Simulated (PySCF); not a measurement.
## Electronic structure of C₅H₈BClSi in real space

Input file:

```
{"job": {"kind": "nmr", "xc": "PBE0", "basis": "pcSseg-1"}, "charge": 0, "multiplicity": 1}
B      2.509718    -1.040138     0.164660
C      1.960824     0.377433    -0.001986
C      0.681193     0.702922     0.259028
C     -0.008930     1.982371     0.180897
C     -1.263359     1.705915     0.592336
Si    -0.916444    -0.140396     0.891894
C     -1.766549    -1.353118    -0.313811
Cl    -3.457637    -1.591507     0.211424
H      1.779529    -1.893427     0.500570
H      3.638383    -1.272932    -0.038348
H      2.606081     1.186131    -0.340207
H      0.415452     2.922046    -0.137975
H     -2.080565     2.401624     0.687099
H     -0.997820    -0.661106     2.254117
H     -1.301204    -2.335364    -0.318519
H     -1.806269    -0.981512    -1.335106
```

Command:

```sh
OMP_NUM_THREADS=1 python probes_run.py task.json out
```

Geometry: GFN2-xTB.

All numbers below come from PBE0/pcSseg-1, SCF density, gas phase, non-relativistic (PySCF).

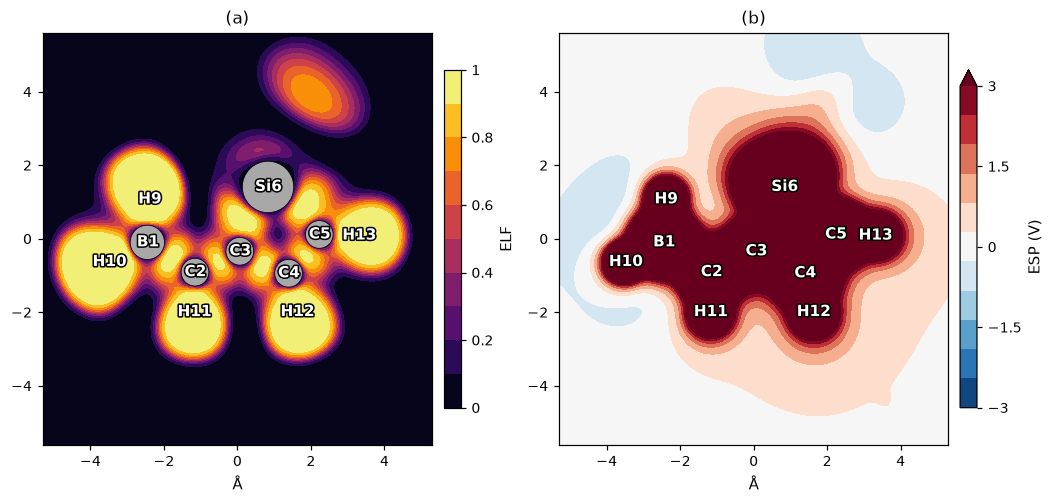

Figure 1. (a) electron localisation function; (b) molecular electrostatic potential on the plane of atoms H9, B1 and H10. Grey discs cover the atomic cores in the ELF map.

Q: Describe what can be read from this map.

A:
- Atoms in the plane: B, C, Si and H.
- C–C (1.35 Å): the ELF peaks at about 0.95 between the atoms (a covalent bond).
- C–B (1.53 Å): the ELF peaks at about 0.95 between the atoms: a covalent bond.
- C–Si (1.90 Å): the ELF peaks at about 0.95 between the atoms: a shared electron pair.
- C–H (1.08 Å): the ELF climbs to about 1 towards the hydrogen, as it does in any bond to H (a covalent bond by its length).
- C–C (1.46 Å): the ELF peaks at about 0.95 between the atoms, as expected for a covalent bond.
- The ELF also peaks beside Cl8, away from the bonds: lone-pair regions.
- In this plane, outside the dense part of the molecule, the potential is most negative (−0.6 V) near Cl8, which lies off the plane.

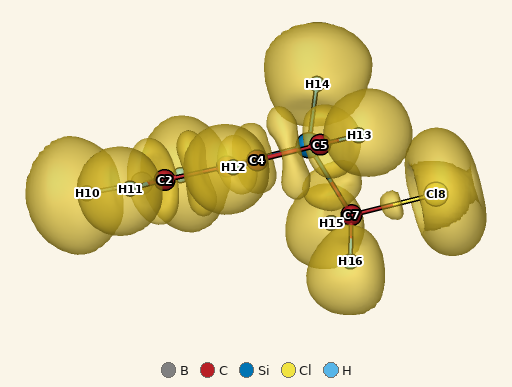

Figure 2. Isosurface of the electron localisation function at 0.8 (yellow), seen from one side. Core shells and regions of very low density are left out.

Q: Describe the localisation domains.

A: The ELF exceeds this value in one region between bonded B–C atoms (shared pairs), three regions between bonded C–C atoms (shared pairs), one region between bonded C–Cl atoms (shared pairs), three regions between bonded C–Si atoms (shared pairs), eight regions around hydrogen nuclei and one ring or bowl of non-bonding electrons around Cl.

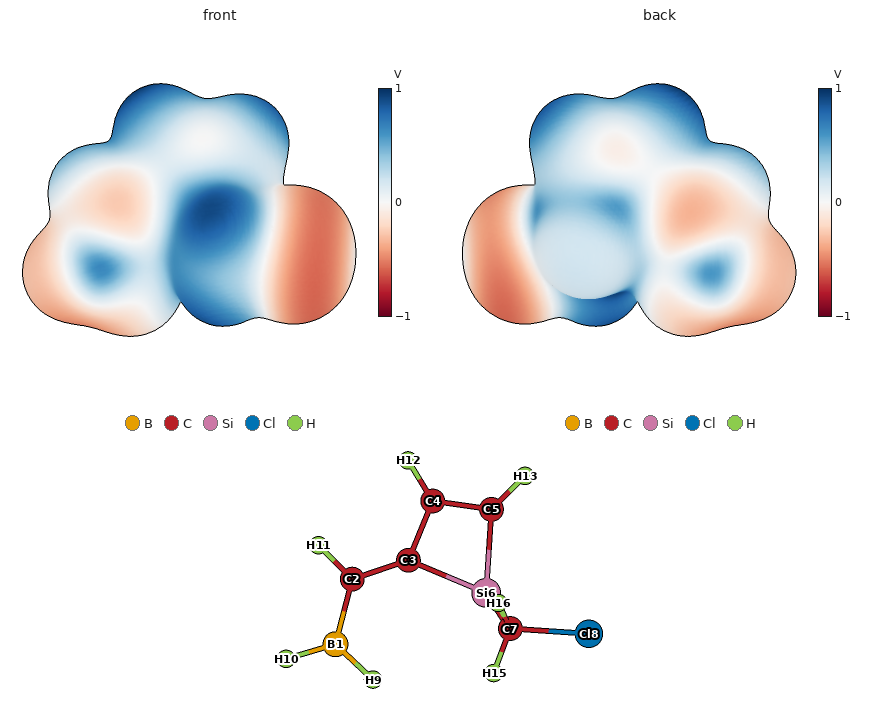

Figure 3. The electrostatic potential painted on the density surface at 0.001 e/bohr³, seen from the front and from behind; red is negative and blue positive. The bare structure is drawn below in the same view.

Q: Where is the surface potential most negative and most positive?

A: The most negative region (about −0.6 V, or −14 kcal/mol for a unit charge) lies over Cl8, the most positive (about +0.9 V, or +21 kcal/mol for a unit charge) over Si6, H12 and H16.

The PBE0/pcSseg-1 NMR shielding run behind this (16 atoms in its input) took 39 s of wall time on one thread of AMD EPYC 7B13, with a peak memory of 0.84 GiB. The host was shared with other jobs, which can slow a run.
